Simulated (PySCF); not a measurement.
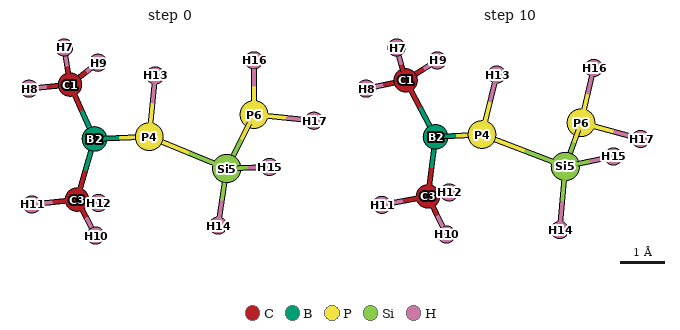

The structure of C2H11BP2Si before (left) and after (right) a relaxation, at one scale.

Style: ball-and-stick. Shown face on.

The start comes from GFN2-xTB. Its atoms were then displaced at random by about 0.03 Å.

Level of theory: PySCF 2.14.0, density-fitted response routines, PBE0-D3(BJ)/def2-SVP geometry optimisation, gas phase. 

Question: Describe what moved and what it gained.

Answer: The energy falls by 0.617 eV in 10 geometry steps. The atom that moves furthest after the best rigid fit is H17 (0.63 Å). By element the largest moves are H 0.63 Å, P 0.36 Å, C 0.28 Å, Si 0.17 Å, B 0.06 Å. Some distances before and after: P4–Si5 2.150 → 2.246 Å, Si5–H14 1.403 → 1.494 Å, C1–B2 1.481 → 1.569 Å, C3–H11 1.049 → 1.103 Å. Among the angles between lasting bonds that change: B2–C1–H9 114.7° → 105.5°, B2–P4–H13 93.1° → 101.7°, H7–C1–H9 98.5° → 106.2°.

Cost: the PBE0-D3(BJ)/def2-SVP geometry optimisation behind this (17 atoms in its input) took 2 min on one thread of Arm Neoverse V1, with a peak memory of 0.59 GiB. The host was shared with other jobs, which can slow a run.
